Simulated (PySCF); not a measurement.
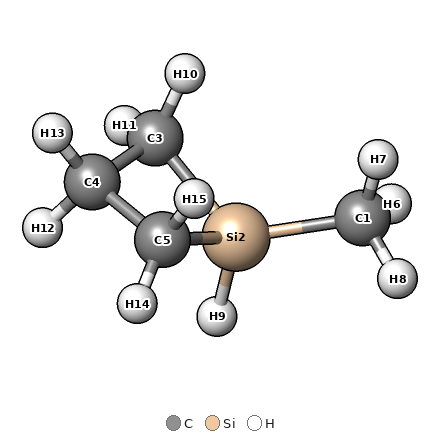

C₄H₁₀Si, SMILES C[SiH]1CCC1. Vertical core-electron binding energies by ΔSCF (SCAN, pcX-2 on the ionised atom, pcseg-1 elsewhere, spin-free X2C; PySCF 2.14.0, at a PBE0-D3(BJ)/def2-SVP geometry (no frequency check)), gas phase, against the vacuum level. One atom of each kind was ionised; within a panel, areas follow the number of like atoms, Gaussians of 0.8 eV full width. Only the regions named are shown. Lines closer than the width merge in the curve.

> Predict the C 1s photoelectron lines.

| level | atoms | binding energy (eV) |
| --- | --- | --- |
| C 1s | C4 | 290.4 |
| C 1s | C1 | 290.1 |
| C 1s | C3, C5 | 289.7 |

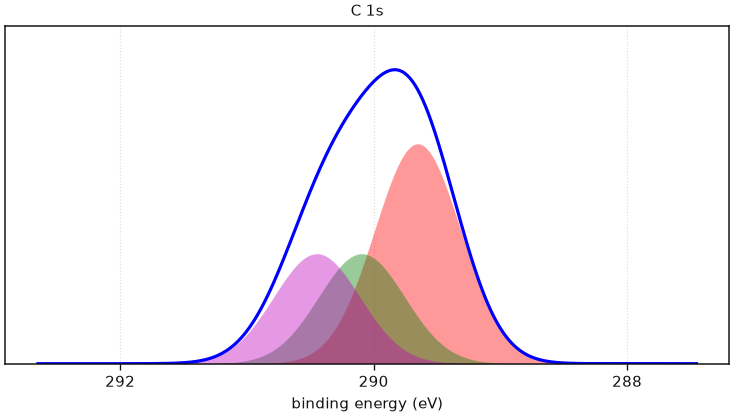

Caveats: one conformer of a flexible molecule.

The PySCF run behind this (15 atoms in its input) took 36 s of wall time on one thread of Arm Neoverse V1, with a peak memory of 0.59 GiB. The host was shared, so the time is rough.
